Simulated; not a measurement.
**H₅NSi: density, localisation and related maps**

The calculation's input:

```
crystal:
  periodic: [false, false, false]
  atoms:
    - {symbol: Si, position_ang: [0.334482, 0.256592, -0.075050]}
    - {symbol: N, position_ang: [-0.603639, -0.925859, 0.850931]}
    - {symbol: H, position_ang: [1.589155, -0.681117, 0.008053]}
    - {symbol: H, position_ang: [-1.023655, 1.119320, -0.234934]}
    - {symbol: H, position_ang: [1.019286, 1.400566, 0.682192]}
    - {symbol: H, position_ang: [-1.482171, -0.645682, 1.261273]}
    - {symbol: H, position_ang: [-0.113188, -1.616003, 1.401110]}
basis:
  gaussian: {orbitals: "def2-TZVPPD.json"}
hamiltonian: {xc: pbe0, dispersion: d4}
output: {orbitals: {seedname: orbitals}}
```

Launched as:

```sh
dft run in.yaml --threads 4 --pin off --events-out ev --progress --plain --max-ram 9574MiB
```

Geometry: PBE0-D4/def2-TZVPD.

Theory: RKS PBE0-D4/def2-TZVPPD.

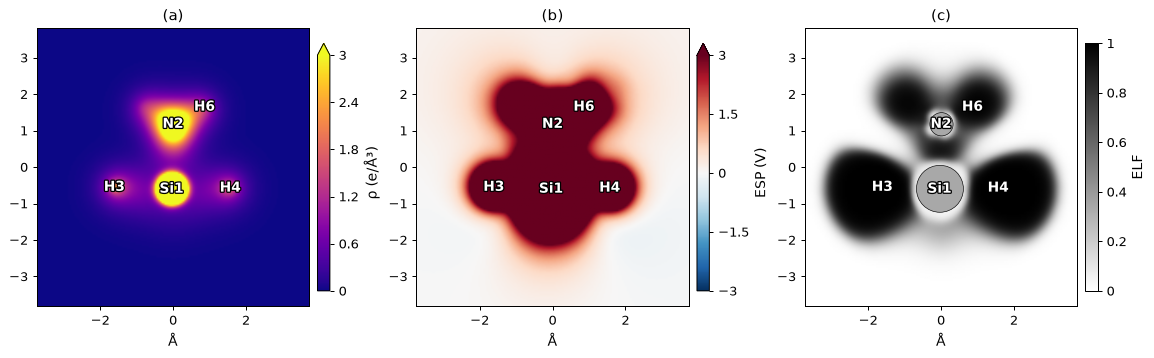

Figure 1. (a) total electron density; (b) electrostatic potential; (c) electron localisation function on the plane of atoms N2, Si1 and H3. Grey discs cover the atomic cores in the ELF map.

Describe what can be read from this map.

Answer. Atoms in the plane: Si, N and H.
Si–N (1.77 Å): the density is about 1 e/Å³ at the midpoint; the ELF peaks at about 0.90 between the atoms, as expected for a polar covalent bond.
N–H (1.01 Å): ρ is about 2.9 e/Å³ halfway; the ELF climbs to about 1 towards the hydrogen, as it does in any bond to H: an ordinary covalent bond to hydrogen.
The potential has no marked negative region in this plane.

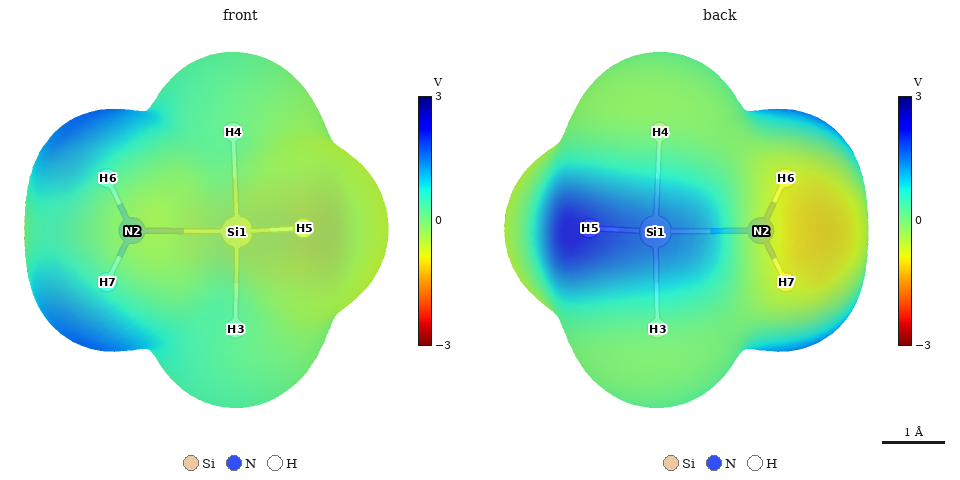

Figure 2. The molecular electrostatic potential painted on the density surface at 0.002 e/bohr³, seen from the front and from behind; red is negative and blue positive.

Where is the surface potential most negative and most positive?

Answer. The most negative region (about −1.2 V, or −28 kcal/mol for a unit charge) lies over N2, the most positive (about +2.2 V, or +51 kcal/mol for a unit charge) over Si1. N2 is a likely acceptor of a hydrogen bond.

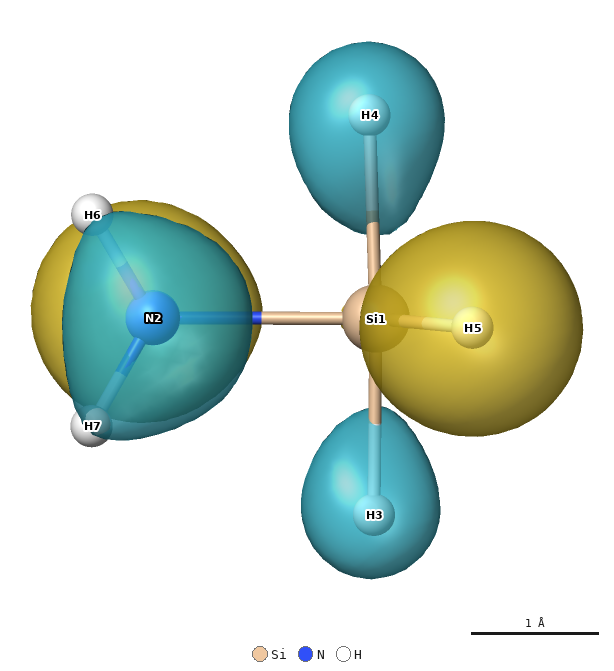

Figure 3. The HOMO at ±0.15 Å⁻³ᐟ² (yellow and cyan are the two phases), seen across its widest extent.

Describe this orbital and give its energy.

Answer. By Hirshfeld shares it lies mainly on N2 (about 40 %), Si1 (about 20 %), H5 (about 20 %) and H4 (about 10 %). Its energy is −7.17 eV.

Run time: the PBE0-D4/def2-TZVPPD run behind this (7 atoms in its input) took 0.4 s (wall time) on 4 threads of AMD EPYC 9R45. The host was shared with other jobs. The program was a development build.
